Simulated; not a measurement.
**Lattice dynamics of BaSe4S (built on the sites of a database entry of BaSO4)**

How does BaSe4S (built on the sites of a database entry of BaSO4) vibrate, and is this structure a minimum?

Program: an electronic-structure code. Level of theory: DFT PBEsol, scalar-relativistic, plane waves, norm-conserving pseudopotentials. Results are calculated unless marked as measured.

The structure was built from a prototype and need not be the compound's stable phase.

### Step 1. The starting structure

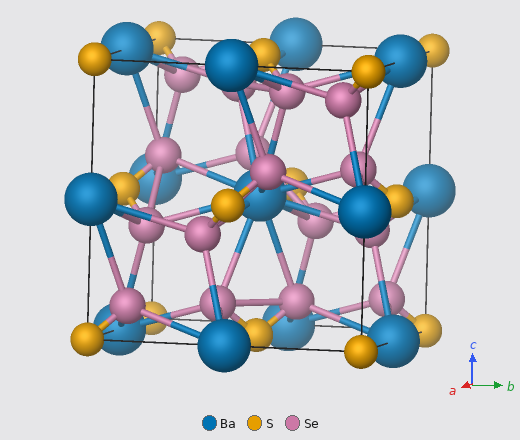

The cell as given, slightly off an axis (barium blue, sulfur orange, selenium pink). This picture shows the conventional cell, with its axes. Bonds to atoms that aren't drawn are left out. Some periodic images of atoms are drawn too.

Structure file:

```cif
data_structure
_symmetry_space_group_name_H-M 'F-43m'
_symmetry_Int_Tables_number 216
_cell_length_a 8.1987
_cell_length_b 8.1987
_cell_length_c 8.1987
_cell_angle_alpha 90.000
_cell_angle_beta 90.000
_cell_angle_gamma 90.000
_cell_volume 551.11
loop_
_atom_site_label
_atom_site_type_symbol
_atom_site_symmetry_multiplicity
_atom_site_Wyckoff_symbol
_atom_site_fract_x
_atom_site_fract_y
_atom_site_fract_z
_atom_site_occupancy
Ba1 Ba 4 b 0.50000 0.00000 0.00000 1
S1 S 4 a 0.00000 0.00000 0.00000 1
Se1 Se 16 e 0.11639 0.38361 0.61639 1
```

### Step 2. Rough relaxation

A rough relaxation comes first, because large forces or stress need no tight tolerances yet.

input.yaml

```yaml
crystal:
  lattice:
    - [0.0, 4.09937, 4.09937]
    - [4.09937, 0.0, 4.09937]
    - [4.09937, 4.09937, 0.0]
  atoms:
    - { symbol: Ba, position: [0.5, 0.5, 0.5] }
    - { symbol: S, position: [0.0, 0.0, 0.0] }
    - { symbol: Se, position: [0.116388, 0.116388, 0.116388] }
    - { symbol: Se, position: [0.650836, 0.116388, 0.116388] }
    - { symbol: Se, position: [0.116388, 0.650836, 0.116388] }
    - { symbol: Se, position: [0.116388, 0.116388, 0.650836] }
kpoints:
  mp_grid: { grid: [4, 4, 4] }
hamiltonian:
  xc: pbesol
  pseudopotentials: { kind: nc }
scf:
  occupations: { method: gaussian, width: 0.1 }
output:
  forces: true
  stress: true
  eigenvalues: true
relax:
  adjacent_minimum: "off"
  f_tol: 0.05
  max_steps: 80
  cell: { stress_tol: 0.5 }
```

Run with:

```
> dft run input.yaml --threads 8 --pin off --max-ram 14336MiB --backend cpu --events-out ev --progress --plain --runs-dir out
```

Numbers of over 12 decimals in the logs are rounded to 6 here.

The log of the run:

```text
The last accepted step is kept in <dir> (removed where the run ends without a failure and the disk answers)
Engine: dft, aarch64-unknown-linux-gnu
Pseudopotentials: kind: nc
Pseudopotential: Ba, nc, valence charge 10, recommended cutoff 770 eV (normal), Ba.nc.paw (PseudoDojo's, or run here from an input of PseudoDojo's: the run reads no file of this project's for it)
[...]
- [0, 4.688377, 4.688377]
    - [4.688377, 0, 4.688377]
    - [4.688377, 4.688377, 0]
  atoms:
    - { symbol: Ba, position: [0.5, 0.5, 0.5] }
    - { symbol: S, position: [-2.2921616805040163e-19, 8.11072594639879e-19, -3.438242520755993e-19] }
    - { symbol: Se, position: [0.137443, 0.137443, 0.137443] }
    - { symbol: Se, position: [0.587672, 0.137443, 0.137443] }
    - { symbol: Se, position: [0.137443, 0.587672, 0.137443] }
    - { symbol: Se, position: [0.137443, 0.137443, 0.587672] }
[key lines of the parts left out:]
SCF converged after 4 iterations
Free energy (F): -14245.548672 eV
Fermi energy:    5.875558 eV
P = ⅓ Tr σ = 0.3042 GPa (3.042 kbar)
```

It took 34 s on 8 threads of Arm Neoverse V2, shared host; peak memory 1.8 GiB.

The steps of the relaxation:

| step | energy less that of the first step (eV) | largest force component (eV/Å) | pressure (GPa) | volume (Å³) |
| --- | --- | --- | --- | --- |
| 1 | 0.0000 | 17.0845 | 83.75 | 137.78 |
| 2 | -16.2178 | 4.0557 | 33.19 | 146.64 |
| 3 | -19.5916 | 2.2408 | 14.36 | 168.78 |
| 4 | -20.9190 | 0.8499 | 1.65 | 187.11 |
| 5 | -21.1057 | 0.3468 | 0.35 | 187.91 |
| 6 | -21.1377 | 0.0607 | 0.19 | 187.51 |
| 7 | -21.1390 | 0.0007 | -0.03 | 187.98 |
| 8* | -21.4847 | 0.0008 | 4.46 | 187.98 |
| 9 | -21.6646 | 0.0473 | 2.14 | 196.83 |
| 10 | -21.7332 | 0.0215 | 0.24 | 206.11 |
| 11* | -21.7365 | 0.0214 | 0.30 | 206.11 |

Relaxation steps marked * repeat the geometry before them on a plane-wave basis chosen anew for their cell, so energy and pressure can jump there.

Forces are held to the 24 operations that the run works with; a distortion that breaks them can't arise in this run.

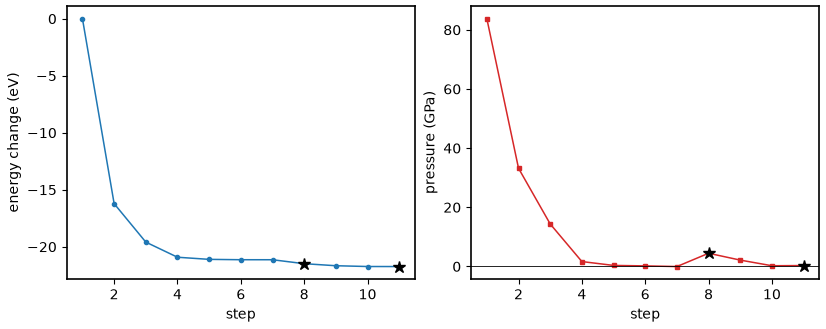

Energy and pressure along the relaxation. Stars mark steps on a basis chosen anew.

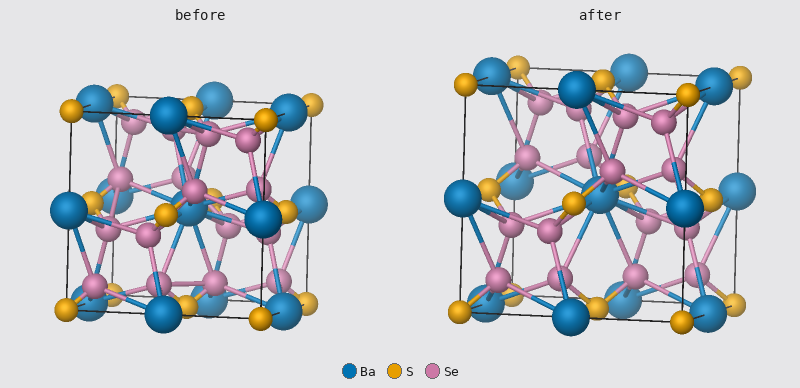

The structure before and after the relaxation, drawn at the same scale. Bonds to atoms that aren't drawn are left out.

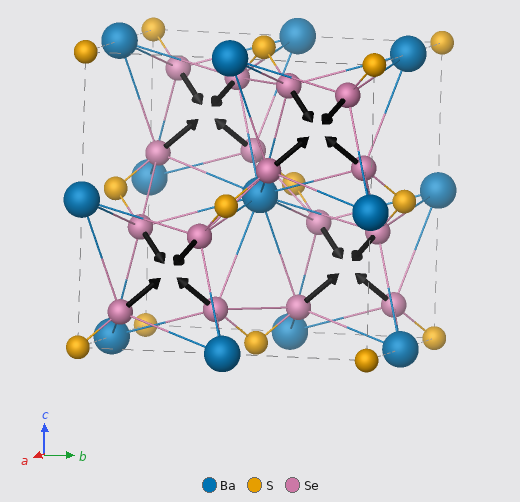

Displacements in the relaxation, exaggerated, measured against the changing cell; the longest in the cell stands for 0.34 Å. Bonds to atoms that aren't drawn are left out. Some periodic images of atoms are drawn too.

| cell as run | before | after | change |
| --- | --- | --- | --- |
| a (Å) | 5.797 | 6.630 | +14.4 % |
| b (Å) | 5.797 | 6.630 | +14.4 % |
| c (Å) | 5.797 | 6.630 | +14.4 % |
| volume (Å³/atom) | 22.96 | 34.35 | +49.6 % |

The atoms that moved most (Å, as changes of fractional coordinates times the final cell):

| atom | dx | dy | dz | length |
| --- | --- | --- | --- | --- |
| Se3 | 0.197 | 0.197 | 0.197 | 0.342 |
| Se4 | 0.197 | -0.197 | -0.197 | 0.342 |
| Se6 | -0.197 | -0.197 | 0.197 | 0.342 |
| Se5 | -0.197 | 0.197 | -0.197 | 0.342 |

Final coordinates:

```xyz
6
Lattice="0.0000 4.6884 4.6884 4.6884 0.0000 4.6884 4.6884 4.6884 0.0000" Properties=species:S:1:pos:R:3 pbc="T T T"
Ba    4.6884    4.6884    4.6884
S     0.0000    0.0000    0.0000
Se    1.2888    1.2888    1.2888
Se    1.2888    3.3996    3.3996
Se    3.3996    1.2888    3.3996
Se    3.3996    3.3996    1.2888
```

Numbers from this step:

| Quantity | Value |
| --- | --- |
| pressure | 0.3042 GPa |
| volume per atom | 34.35 Å³ |
| gap on the k-mesh | 0 eV |

In this step the volume went from 22.96 to 34.35 Å³/atom.

### Step 3. Relaxation

Harmonic phonons are second derivatives at a point where the forces vanish, and they are wanted at zero stress, so atoms and cell are relaxed first.

input.yaml

```yaml
crystal:
  lattice:
    - [0.0, 4.6883768098, 4.6883768098]
    - [4.6883768098, 0.0, 4.6883768098]
    - [4.6883768098, 4.6883768098, 0.0]
  atoms:
    - { symbol: Ba, position: [0.5, 0.5, 0.5] }
    - { symbol: S, position: [0.0, 0.0, 0.0] }
    - { symbol: Se, position: [0.1374427506, 0.1374427506, 0.1374427506] }
    - { symbol: Se, position: [0.5876717483, 0.1374427506, 0.1374427506] }
    - { symbol: Se, position: [0.1374427506, 0.5876717483, 0.1374427506] }
    - { symbol: Se, position: [0.1374427506, 0.1374427506, 0.5876717483] }
kpoints:
  mp_grid: { grid: [8, 8, 8] }
hamiltonian:
  xc: pbesol
  pseudopotentials: { kind: nc }
scf:
  occupations: { method: gaussian, width: 0.1 }
output:
  forces: true
  stress: true
  eigenvalues: true
  write_density: true
  write_potential: true
  elf: true
  volumetric_format: npy
relax:
  adjacent_minimum: "off"
  f_tol: 0.005
  max_steps: 80
  cell: { stress_tol: 0.05 }
```

The log of the run:

```text
[...]
Crystal: 6 atoms, lattice volume = 206.109 Å³
Basis set: ecut = 1170.089609 eV, 18763 PW (Γ), exchange–correlation on 150×150×150 points (8 copies of the dense FFT grid, shifted against one another)
Bands: 48, of which v1, the nominal top of the filled ones, is band 40 counted from 1 (39 counted from 0)
Symmetry: 24 space group operations
[...]
k-points: 29 of 512 (time reversal used)
[...]
SCF iter   1: F=—  HF=-14248.588495 eV  |F-HF|=—  |Δ(HF+E_count)|=         —  Δρ=4.09e-2  dr2=1.18e1  ethr=3.10e-3  ⟨swp⟩=22.5  Hψ=9725  notcnv=0  defer=4
[...]
SCF iter   8: F=-14245.530720 eV  HF=-14245.530720 eV  |F-HF|=5.20e-9  |Δ(HF+E_count)|=   4.12e-8  Δρ=1.05e-6  dr2=6.11e-9  ethr=1.25e-10  ⟨swp⟩=13.1  Hψ=9905  notcnv=0
SCF 1 converged in 8 iterations: F = -14245.530720 eV  dr2 = 6.11e-9
relax step   1: F+E_penalty+E_count = -14245.53072013 eV  Δ(F+E_penalty+E_count) = +0.000e0 eV  max|allowed force component| = 4.684e-2 eV/Å  Δτ_max = 0.0000 Å  P = +0.352 GPa  Ω = 206.109 Å³  (8 SCF iters, dr2 threshold 1.00e-7 eV, accepted)
Crystal: 6 atoms, lattice volume = 207.541 Å³
Basis set: ecut = 1170.089609 eV, 18883 PW (Γ), exchange–correlation on 150×150×150 points (8 copies of the dense FFT grid, shifted against one another)
[...]
SCF iter   4: F=-14245.532737 eV  HF=-14245.532737 eV  |F-HF|=7.34e-9  |Δ(HF+E_count)|=   1.67e-7  Δρ=4.18e-6  dr2=4.49e-8  ethr=3.87e-10  ⟨swp⟩=22.6  Hψ=13605  notcnv=0
SCF 2 converged in 4 iterations: F = -14245.532737 eV  dr2 = 4.49e-8
relax step   2: F+E_penalty+E_count = -14245.53273687 eV  Δ(F+E_penalty+E_count) = -2.017e-3 eV  max|allowed force component| = 3.550e-2 eV/Å  Δτ_max = 0.0003 Å  P = +0.090 GPa  Ω = 207.541 Å³  energy of the carried Pulay correction = -5.183e-5 eV  (4 SCF iters, dr2 threshold 3.09e-7 eV, accepted)
Crystal: 6 atoms, lattice volume = 207.762 Å³
[...]
SCF iter   4: F=-14245.533503 eV  HF=-14245.533503 eV  |F-HF|=5.48e-9  |Δ(HF+E_count)|=   7.75e-9  Δρ=3.46e-6  dr2=1.19e-8  ethr=9.85e-11  ⟨swp⟩=14.6  Hψ=11286  notcnv=0
SCF 3 converged in 4 iterations: F = -14245.533503 eV  dr2 = 1.19e-8
relax step   3: F+E_penalty+E_count = -14245.53350316 eV  Δ(F+E_penalty+E_count) = -7.663e-4 eV  max|allowed force component| = 5.842e-3 eV/Å  Δτ_max = 0.0069 Å  P = +0.006 GPa  Ω = 207.762 Å³  energy of the carried Pulay correction = -5.981e-5 eV  (4 SCF iters, dr2 threshold 7.88e-8 eV, accepted)
[...]
relax step   4: F+E_penalty+E_count = -14245.53352360 eV  Δ(F+E_penalty+E_count) = -2.043e-5 eV  max|allowed force component| = 3.053e-5 eV/Å  Δτ_max = 0.0011 Å  P = -0.001 GPa  Ω = 207.839 Å³  energy of the carried Pulay correction = -6.256e-5 eV  (4 SCF iters, dr2 threshold 2.13e-9 eV, accepted)
[...]
SCF iter   1: F=—  HF=-14245.533141 eV  |F-HF|=—  |Δ(HF+E_count)|=         —  Δρ=9.44e-6  dr2=7.12e-8  ethr=1.35e-6  ⟨swp⟩=5.0  Hψ=11483  notcnv=0
eigensolver tolerance schedule: the retry pair's looser diagonalisation over-reported the residual by 15199.29 of it (diagonalisation noise at an unbounded share of the residual, at the tolerance the schedule requests for it); recorded, not acted on — ethr = c·dr2/N_el stays at c = 1.0e-1
SCF iter   2: F=—  HF=-14245.533589 eV  |F-HF|=—  |Δ(HF+E_count)|=   4.48e-4  Δρ=7.70e-6  dr2=5.85e-8  ethr=8.90e-11  ⟨swp⟩=6.3  Hψ=5078  notcnv=0
[...]
SCF iter   5: F=-14245.533589 eV  HF=-14245.533589 eV  |F-HF|=2.91e-11  |Δ(HF+E_count)|=  1.24e-10  Δρ=1.78e-7  dr2=2.91e-11  ethr=1.00e-12  ⟨swp⟩=17.7  Hψ=10957  notcnv=0
SCF 5 converged in 5 iterations: F = -14245.533589 eV  dr2 = 2.91e-11
relax step   5: F+E_penalty+E_count = -14245.53358882 eV  Δ(F+E_penalty+E_count) = -6.523e-5 eV  max|allowed force component| = 2.871e-5 eV/Å  Δτ_max = 0.0000 Å  P = +0.001 GPa  Ω = 207.839 Å³  stress off target by 6.58e-4 GPa  SCF on the basis re-selected at this cell (its energy is not comparable with the rows above)  (5 SCF iters)
[...]
WARN: The input density's exchange-correlation potential varies sharply where the density is thin. Do not read a vacuum level from v_tot or v_xc, or from such a field of the output density. On a cell that repeats whose density bears no net charge and no dipole along the vacuum's axis use v_es (v_loc + v_h of the components); under efield.dipole_correction with no amplitude use v_es + v_field, which holds any external [...]
SCF converged after 5 iterations
Free energy (F): -14245.533589 eV
[...]
Internal energy: -14245.511139 eV  (E = F + TS)
E sigma→0 (E₀):  -14245.522364 eV
Entropy (-TS):   -0.022450 eV (-3.742 meV/atom)
Fermi energy:    5.834656 eV
[...]
--- Forces (eV/Å), atoms counted from 1 ---
  atom   1  Ba     0.00000000     0.00000000     0.00000000
  atom   2  S      0.00000000     0.00000000     0.00000000
  atom   3  Se     0.00002871     0.00002871     0.00002871
  atom   4  Se     0.00002871    -0.00002871    -0.00002871
  atom   5  Se    -0.00002871     0.00002871    -0.00002871
  atom   6  Se    -0.00002871    -0.00002871     0.00002871
  max |Σ_I F_I| component: 1.76e-16 eV/Å
--- Stress (GPa, compression-positive) ---
        0.000658       0.000000      -0.000000
       -0.000000       0.000658       0.000000
       -0.000000       0.000000       0.000658
  P = ⅓ Tr σ = 0.0007 GPa (0.007 kbar)
--- Band table (eV; the first three rows and the last of 29) ---
  k-point 0: bands = [... 36 lower, 4.3719, 4.3719, 6.0414, 6.0414, 6.0414, 7.6660, 7.6660, 7.6660, ... 4 higher]
  k-point 1: bands = [... 36 lower, 4.2936, 4.5405, 5.8098, 5.8098, 6.0449, 7.6461, 7.8780, 7.8780, ... 4 higher]
  k-point 2: bands = [... 36 lower, 4.0537, 4.8701, 5.4345, 5.4345, 6.0532, 7.7185, 8.2027, 8.2027, ... 4 higher]
  k-point 28: bands = [... 36 lower, 3.9316, 4.6640, 4.7631, 4.8072, 7.2224, 7.5850, 8.6068, 8.6627, ... 4 higher]
--- Relaxed structure (4 steps of the walk, 4 accepted, 1 SCFs on fresh bases) ---
[...]
cell:  # Å, volume = 207.8388 Å³
    - [0, 4.701454, 4.701454]
    - [4.701454, 0, 4.701454]
    - [4.701454, 4.701454, 0]
  atoms:
    - { symbol: Ba, position: [0.5, 0.5, 0.5] }
    - { symbol: S, position: [0, 0, 0] }
    - { symbol: Se, position: [0.137822, 0.137822, 0.137822] }
    - { symbol: Se, position: [0.586534, 0.137822, 0.137822] }
    - { symbol: Se, position: [0.137822, 0.586534, 0.137822] }
    - { symbol: Se, position: [0.137822, 0.137822, 0.586534] }
```

It took 75 s on 8 threads; peak memory 2.4 GiB.

Step by step:

| step | energy less that of the first step (eV) | largest force component (eV/Å) | pressure (GPa) | volume (Å³) |
| --- | --- | --- | --- | --- |
| 1 | 0.0000 | 0.0468 | 0.35 | 206.11 |
| 2 | -0.0020 | 0.0355 | 0.09 | 207.54 |
| 3 | -0.0028 | 0.0058 | 0.01 | 207.76 |
| 4 | -0.0028 | 0.0000 | 0.00 | 207.84 |
| 5* | -0.0029 | 0.0000 | 0.00 | 207.84 |

Relaxation steps marked * repeat the geometry before them on a plane-wave basis chosen anew for their cell, so energy and pressure can jump there.

The run keeps the 24 symmetry operations that it works with, so distortions that break them were not tested.

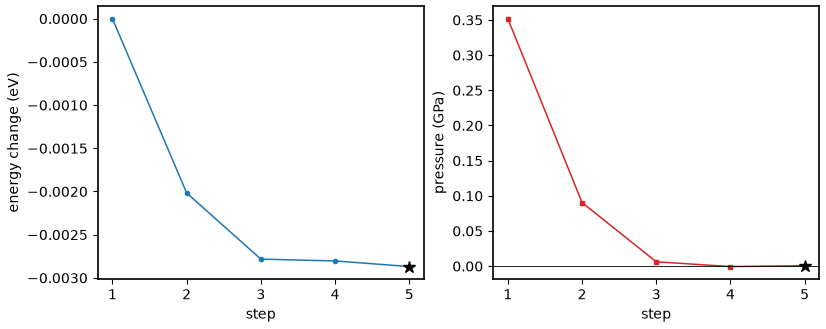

Energy and pressure along the relaxation. Stars mark steps on a basis chosen anew.

| conventional cell, symmetrised | before | after | change |
| --- | --- | --- | --- |
| a (Å) | 9.377 | 9.403 | +0.3 % |
| b (Å) | 9.377 | 9.403 | +0.3 % |
| c (Å) | 9.377 | 9.403 | +0.3 % |
| volume (Å³/atom) | 34.35 | 34.64 | +0.8 % |

The relaxed structure:

```xyz
6
Lattice="0.0000 4.7015 4.7015 4.7015 0.0000 4.7015 4.7015 4.7015 0.0000" Properties=species:S:1:pos:R:3 pbc="T T T"
Ba    4.7015    4.7015    4.7015
S     0.0000    0.0000    0.0000
Se    1.2959    1.2959    1.2959
Se    1.2959    3.4055    3.4055
Se    3.4055    1.2959    3.4055
Se    3.4055    3.4055    1.2959
```

Numbers from this step:

- pressure: 6.58e-4 GPa
- volume per atom: 34.64 Å³

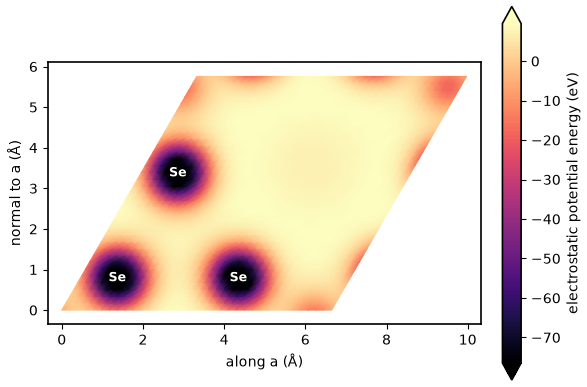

Electrostatic potential energy in the ac plane of the cell as run, not the conventional one, at fractional y = 0.138, with atoms of Se within 0.2 Å of it. With pseudopotentials it is smooth inside the atoms' cores, unlike the true potential.

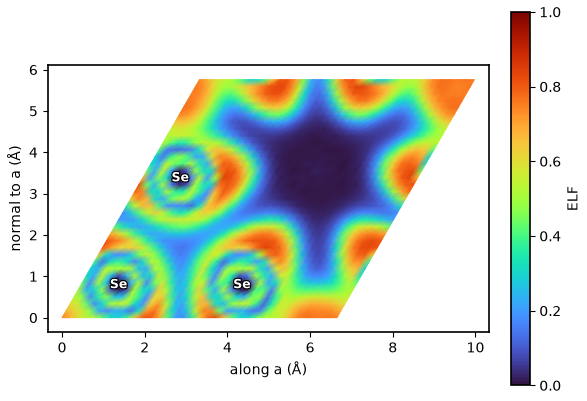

ELF in the ac plane of the cell as run, not the conventional one, at fractional y = 0.138, with atoms of Se within 0.2 Å of it. It is the smooth field of the valence electrons, not physical close to the nuclei.

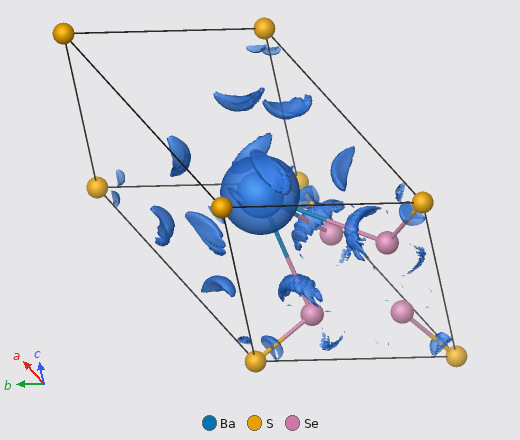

Surface of ELF = 0.82. Drawn on the cell as run, not the conventional one. Bonds to atoms that aren't drawn are left out.

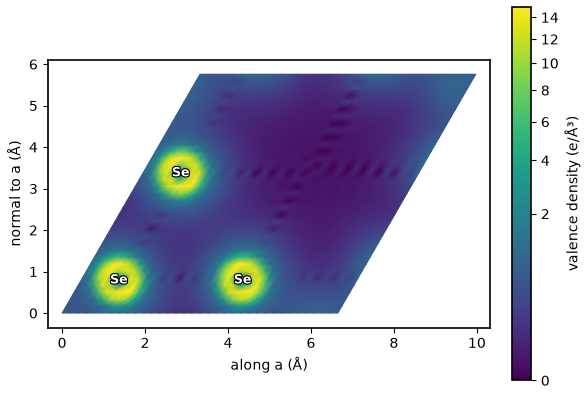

Valence density in the ac plane of the cell as run, not the conventional one, at fractional y = 0.138, with atoms of Se within 0.2 Å of it. It is the smooth field of the valence electrons, not physical close to the nuclei. The colour scale is stretched toward low values.

In this step the volume went from 34.35 to 34.64 Å³/atom.

### Step 4. Relaxing to small forces for the phonons

Phonons need a cell at rest on their own settings, so the relaxation is repeated with tight tolerances on forces and stress, using the mesh and the filling of the phonon run that follows.

input.yaml

```yaml
crystal:
  lattice:
    - [0.0, 4.7014539413, 4.7014539413]
    - [4.7014539413, 0.0, 4.7014539413]
    - [4.7014539413, 4.7014539413, 0.0]
  atoms:
    - { symbol: Ba, position: [0.5, 0.5, 0.5] }
    - { symbol: S, position: [0.0, 0.0, 0.0] }
    - { symbol: Se, position: [0.1378219739, 0.1378219739, 0.1378219739] }
    - { symbol: Se, position: [0.5865340784, 0.1378219739, 0.1378219739] }
    - { symbol: Se, position: [0.1378219739, 0.5865340784, 0.1378219739] }
    - { symbol: Se, position: [0.1378219739, 0.1378219739, 0.5865340784] }
kpoints:
  mp_grid: { grid: [8, 8, 8] }
hamiltonian:
  xc: pbesol
  pseudopotentials: { kind: nc }
scf:
  occupations: { method: methfessel_paxton, width: 0.2 }
output:
  forces: true
  stress: true
  eigenvalues: true
relax:
  adjacent_minimum: "off"
  f_tol: 0.001
  max_steps: 60
  cell: { stress_tol: 0.01 }
```

The log of the run:

```text
[...]
Crystal: 6 atoms, lattice volume = 207.839 Å³
Basis set: ecut = 1170.089609 eV, 18883 PW (Γ), exchange–correlation on 150×150×150 points (8 copies of the dense FFT grid, shifted against one another)
Bands: 48, of which v1, the nominal top of the filled ones, is band 40 counted from 1 (39 counted from 0)
Symmetry: 24 space group operations
[...]
cell:  # Å, volume = 207.7979 Å³
    - [0, 4.701146, 4.701146]
    - [4.701146, 0, 4.701146]
    - [4.701146, 4.701146, 0]
  atoms:
    - { symbol: Ba, position: [0.5, 0.5, 0.5] }
    - { symbol: S, position: [0, 0, 0] }
    - { symbol: Se, position: [0.137763, 0.137763, 0.137763] }
    - { symbol: Se, position: [0.586712, 0.137763, 0.137763] }
    - { symbol: Se, position: [0.137763, 0.586712, 0.137763] }
    - { symbol: Se, position: [0.137763, 0.137763, 0.586712] }
[key lines of the parts left out:]
SCF converged after 8 iterations
Free energy (F): -14245.524874 eV
Fermi energy:    5.822802 eV
P = ⅓ Tr σ = -0.0012 GPa (-0.012 kbar)
```

Elapsed: 55 s, on 8 threads; peak memory 2.4 GiB.

Little changed from the start: no atom moved by 0.005 Å and no cell edge by 0.1 %.

Numbers from this step:

```
pressure        : -0.001170 GPa
volume per atom : 34.63 Å³
```

The largest force component left is 0.030 meV/Å and the pressure is -0.001 GPa, within the tolerances set. The cell now holds 34.63 Å³/atom.

[end of part 1 of 2]

[Logs are printed without paths, hosts, clocks, repeated set-up lines and the standing remarks that a program may print on its own settings, such as how far it seeks lower states.]

[Hosts, paths, dates, database ids (printed as entryN), source tags and the programs' standing remarks are cut or masked in the printed files.]
